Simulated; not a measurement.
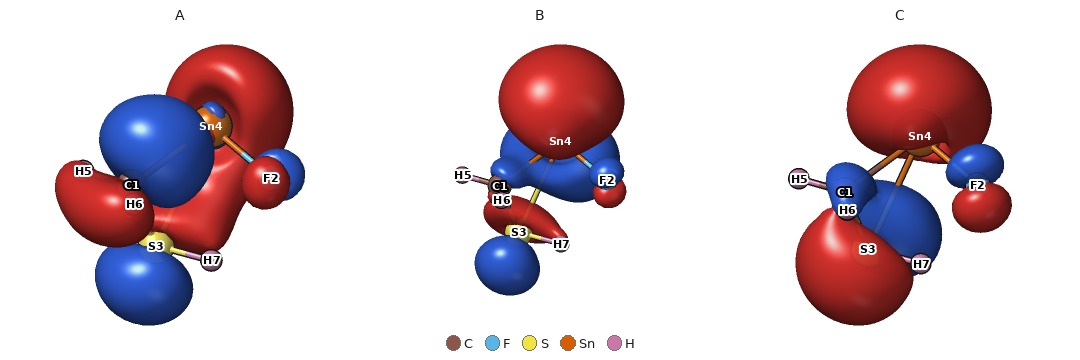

Figure. CH3FSSn (SMILES [F][Sn]1=[SH][CH2]1). Three frontier orbitals at ±0.08 Å⁻³ᐟ² (red and blue are the two phases), in no order.

Geometry: r2SCAN-D4/def2-SVP; core potentials replace the inner electrons of Sn.

Level of theory: isolated molecule in a Gaussian basis; Kohn-Sham density functional theory, functional PBE0.

```yaml
atoms:
  - { symbol: C, position_ang: [-0.3448, 0.3531, -0.8936] }
  - { symbol: F, position_ang: [2.1370, -0.6646, -2.1245] }
  - { symbol: S, position_ang: [-1.0033, -0.3468, -2.4728] }
  - { symbol: Sn, position_ang: [1.3242, 1.1508, -2.1418] }
  - { symbol: H, position_ang: [-1.0961, 1.0723, -0.5362] }
  - { symbol: H, position_ang: [-0.1735, -0.4406, -0.1536] }
  - { symbol: H, position_ang: [-0.0327, -1.2894, -2.5955] }
```

Which picture is the HOMO−1, the HOMO and the LUMO?

C is the HOMO−1 (−7.91 eV). Its weight (Hirshfeld) is mainly on S3 (about 45 %), Sn4 (about 40 %) and F2 (about 10 %). A is the HOMO (−6.64 eV). By Hirshfeld shares it lies mainly on Sn4 (about 35 %), C1 (about 30 %) and S3 (about 20 %). B is the LUMO (−1.89 eV). By Hirshfeld shares it lies mainly on Sn4 (about 80 %) and S3 (about 15 %).

What is the HOMO–LUMO gap?

4.75 eV between the orbital energies.

Cost: the run behind this (7 atoms in its input) took 14 s on one thread of Intel Xeon Platinum 8259CL (Skylake/Cascade Lake). Command: `dft run input.yaml --threads 1 --pin off --max-ram 2610MiB --events-out events.jsonl --progress --plain --runs-dir runs`. The host was shared, so the time is rough. The program was a development build.
